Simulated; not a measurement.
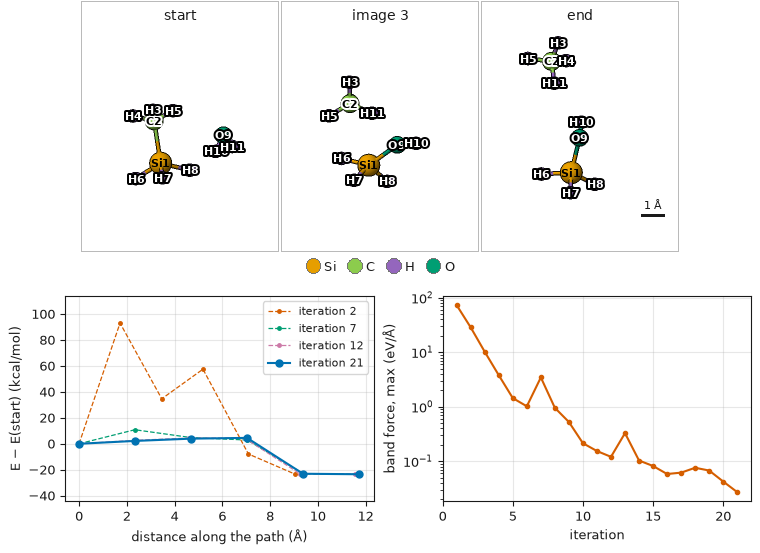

NEB run on CH8OSi, made up at the start of CH$_{6}$Si and H2O. Images are numbered from 0 (start) to 5 (end). The plot follows the band through its iterations. The picture is a ball-and-stick view, seen at a tilt.

Method: RKS BLYP/6-31G* in the program. Run with 4 movable images; no climbing image; force threshold 0.03 eV/Å; iteration limit 60; starting path through a guess of the saddle point.

### How did the profile develop, and is the result final?

The run is converged, with reservations. The band converged in 21 iterations. The largest component of the band force went from 73 to 0.027 eV/Å. No image climbed, so unless symmetry puts the highest image on the saddle point, the true maximum along this path can be higher. The first iteration put the highest image at 506.5 kcal/mol. The energy climbs by 4.5 kcal/mol to image 3 and then falls by 28.0 kcal/mol, so the end point sits at −23.5 kcal/mol.

Limits of the set-up: the start holds two separate molecules, 2.7 Å apart at their closest, whose relative position is a soft coordinate and is computed without a dispersion correction.

Cost: 2.5 min on 1 thread of Arm Neoverse V2, on a shared host, peak memory 0.12 GiB.
